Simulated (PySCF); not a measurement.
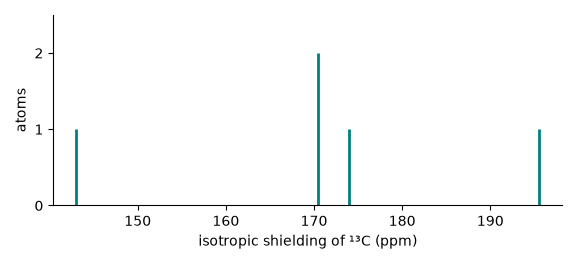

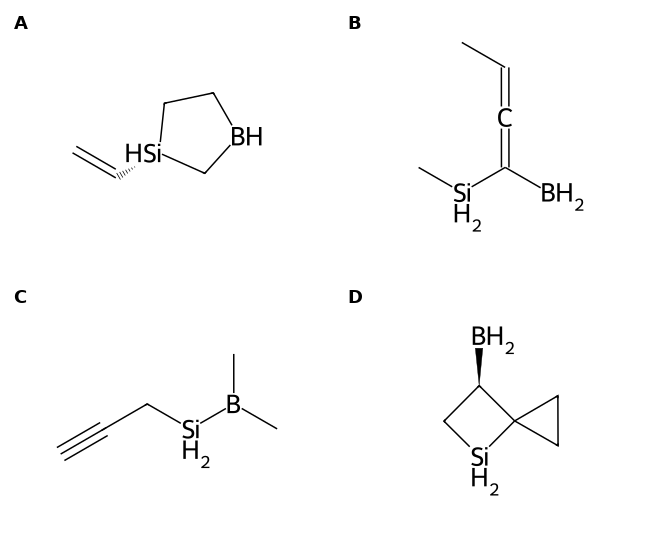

The sticks are computed shieldings of one of the molecules, for one fixed geometry (GFN2-xTB) with near-equal lines merged to their mean. Low shielding means a high chemical shift. Method: GIAO PBE0/pcSseg-1 NMR shielding, non-relativistic, gas phase (PySCF 2.14.0).

### Which molecule gives this pattern?

D, `B[C@@H]1C[SiH2]C12CC2`. Its 5 C atoms give lines at 143.0, 170.5 (2 atoms), 173.9, 195.5 ppm.

The geometry is semi-empirical. Around B, Si such bond lengths and angles can be off by a tenth of an ångström or more and by several degrees, and values that hang on the shape move with them.

Time and hardware: 4 timed runs behind this (PBE0/pcSseg-1 NMR shielding; inputs of 18 atoms) needed 20 to 21 s of wall time each, on one thread of Arm Neoverse V2. The hosts were shared, so the times are rough.
